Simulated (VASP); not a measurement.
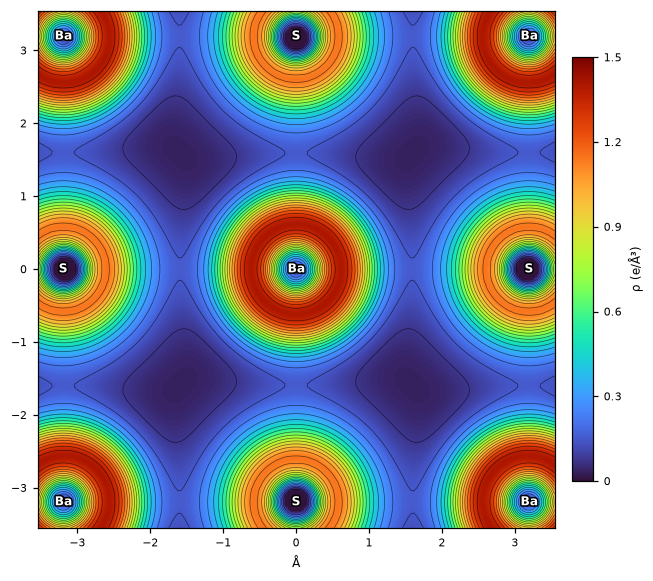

BaS. Valence pseudo-density on the (001) plane of the conventional cell.

Space group Fm-3m; a generated structure, not necessarily the stable one.

Level of theory: Kohn-Sham DFT of a periodic cell, PBE with D3(BJ), VASP PAW PBE potentials, recommended in VASP.

In a PAW calculation such maps are meaningful between the atoms, not at the nuclei.

What does the map show?

Atoms in the plane: Ba and S.
Ba–S (3.19 Å): the density is about 0.15 e/Å³ at the midpoint.
Between the atoms the lowest density in this plane is 0.03 e/Å³.

Timing: the VASP run behind this (2 atoms in its input) took 13 s (wall time) on one MPI rank of Intel Xeon Platinum 8488C (Sapphire Rapids). The host was shared with other jobs, which can slow a run.
